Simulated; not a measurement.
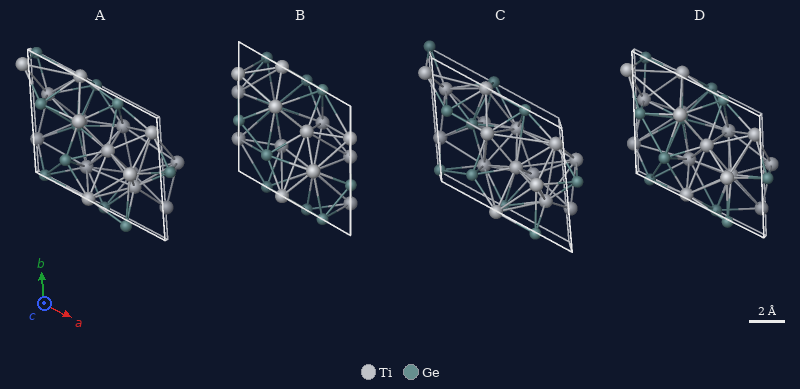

4 geometries from one relaxation of crystalline Ti$_{5}$Ge$_{3}$ (a generated structure, set up in P1) (coarse preliminary run), in shuffled order. The picture is a ball-and-stick view of the cell of the calculation, seen along the c axis.

Case: Ge and Ti exchanged on 4 pairs of sites drawn at random in a supercell of the crystal.

These are results of DFT PBE, scalar-relativistic, plane waves, PAW, not measurements. (plane-wave cutoff 420 eV; k-point mesh 2 × 2 × 3; occupations gaussian; smearing width 0.1 eV; mesh shifted by (0.5, 0.5, 0); no spin polarisation; cell and atoms relaxed; force threshold 0.04 eV/Å; at most 50 steps)

Order the frames from highest to lowest energy.

Answer. B, D, A, C. They are steps 0, 8, 18, 38, at +388 meV per atom, +134 meV per atom, +51.8 meV per atom relative to the last. Over 35 accepted moves (38 points after the start) the energy falls by 388 meV per atom. The largest force component goes from 0.96 to 0.033 eV/Å. Pressure: 6.78 GPa at the start and −0.01 GPa at the end. The line search rejected the trial step at point 24 of the run. At 2 points the geometry stayed and the basis and grid were re-selected for the new cell (energy shift of 5.5 meV per atom at most each time). The largest move relative to the cell is that of a Ge atom, 2.30 Å roughly along [−2 0 1]. Largest moves by element: Ge 2.30 Å, Ti 1.71 Å. Cell: a 7.583 → 8.737 Å (+15.2 %), b 7.583 → 7.341 Å (−3.2 %), c 5.218 → 5.141 Å (−1.5 %), α 90.0° → 104.1°, β 90.0° → 80.4°, γ 120.0° → 123.5°. Volume +2.5 %. Among the contacts that change: Ge–Ti 6.239 → 2.775 Å, Ge–Ti 3.177 → 6.566 Å, Ge–Ti 3.192 → 5.832 Å, Ge–Ti 3.165 → 5.640 Å. New bonds form, among them: Ge–Ti (4.02 → 2.73 Å), Ge–Ti (4.04 → 2.68 Å), Ge–Ti (6.24 → 2.78 Å), Ti–Ti (4.58 → 2.93 Å). Bonds break, among them: Ge–Ti (2.60 → 4.01 Å), Ge–Ti (2.70 → 3.96 Å), Ge–Ti (2.79 → 4.71 Å), Ge–Ti (2.81 → 4.06 Å). Bond angles that change, for instance: Ti–Ge–Ti 160.1° → 77.3°, Ti–Ge–Ti 89.4° → 164.7°, Ti–Ge–Ti 110.1° → 154.2°. The space group stays P1 (No. 1).

Time and hardware: the PBE cell relaxation behind this (16 atoms in its input) needed 6.9 min of wall time on 4 threads of Intel Xeon at 2.7 GHz, with a peak memory of 1 GiB. Launch command: `dft run input.yaml --threads 4 --pin off --max-ram 9216MiB --backend cpu --events-out ev --progress --plain --runs-dir out`. The host was shared, so the time is rough. The program was a development build.
